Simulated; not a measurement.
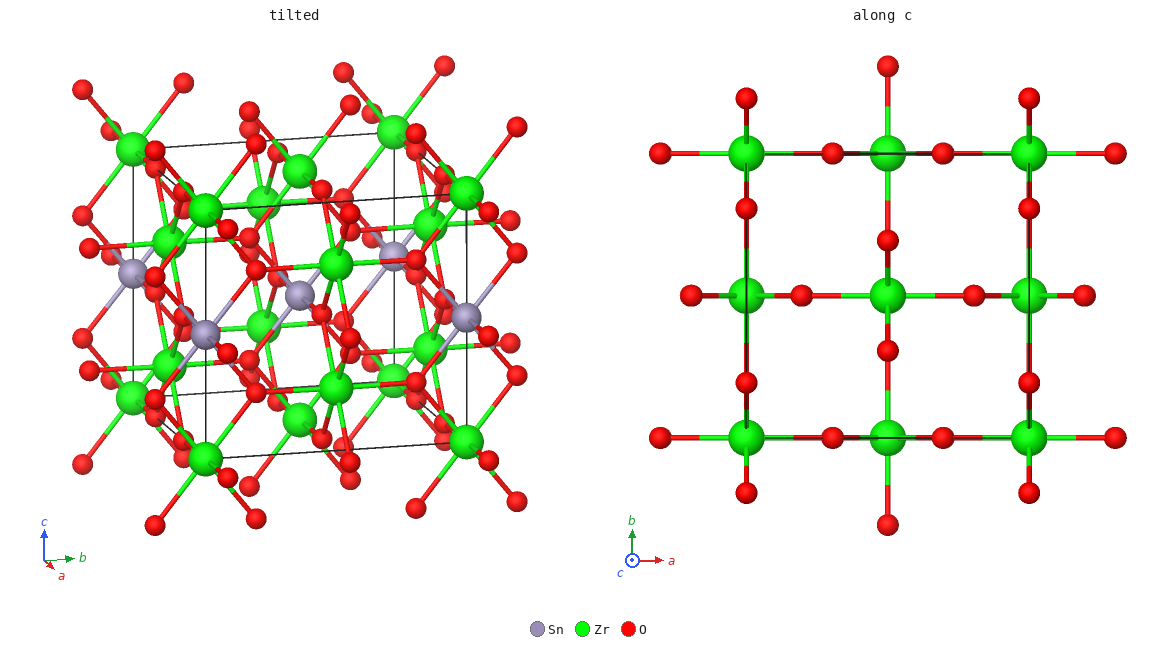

Ball-and-stick drawing of the structure, looking slightly off an axis and along the c axis. Lines trace the edges of the conventional unit cell. Some neighbours outside the box are added.

Zr3SnO8, space group Cmmm (No. 65), a = 6.831 Å, b = 6.872 Å, c = 6.489 Å, α = 90.00°, β = 90.00°, γ = 90.00°. Starting structure: a structure type filled with these elements by a generator (whether the compound takes this form wasn't checked). Earlier steps of the study may have refined or changed the cell and positions. It was the input of a calculation with the program.

This one geometry was computed with an electronic-structure code (DFT, plane waves, PAW) at five levels of theory: HSE06, r2SCAN, PBE0, PBE and PBE with spin-orbit coupling. It was relaxed beforehand with r2SCAN.

### Which level gives the highest pressure at this volume, and what does that say about its equilibrium volume?

Highest: PBE (4.2 GPa) and PBE with spin-orbit coupling (4.2 GPa), which points to the largest equilibrium volume. Lowest, with the smallest volume: HSE06 (-1.9 GPa) and PBE0 (-1.9 GPa). Levels within 0.5 GPa of each other can't be told apart.

### How does the band gap change with the level of theory?

PBE: a gap of 2.76 eV, direct; PBE with spin-orbit coupling: a gap of 2.77 eV, direct; r2SCAN: a gap of 3.33 eV, direct; HSE06: a gap of 4.39 eV, direct; PBE0: a gap of 5.14 eV, direct.

### Collect the results in a table.

| level | cutoff (eV) | k-mesh of the run's cell | gap (eV) | pressure (GPa) |
| --- | --- | --- | --- | --- |
| HSE06 | 420 | 4×4×2 | 4.39 | -1.9 |
| r2SCAN | 500 | 6×6×4 | 3.33 | 0.0 |
| PBE0 | 420 | 4×4×2 | 5.14 | -1.9 |
| PBE | 420 | 6×6×4 | 2.76 | 4.2 |
| PBE with spin-orbit coupling | 420 | 6×6×4 | 2.77 | 4.2 |

Gaps are taken on the k-mesh, the band path or extra points of each run.

Cost: 5 timed runs behind this (inputs of 12 atoms) needed 6.3 to 61 s of wall time each (median 11 s), on one NVIDIA H100 GPU, with 2 threads of AMD EPYC 7R13 (Zen 3). Of these: r2SCAN single point, 6.3 s; PBE band structure, 8.6 s; HSE06 single point, 56 s; PBE0 single point, 61 s. The times give a sense of scale, and aren't a controlled comparison. The hosts were shared, so the times are rough. The program was a development build.
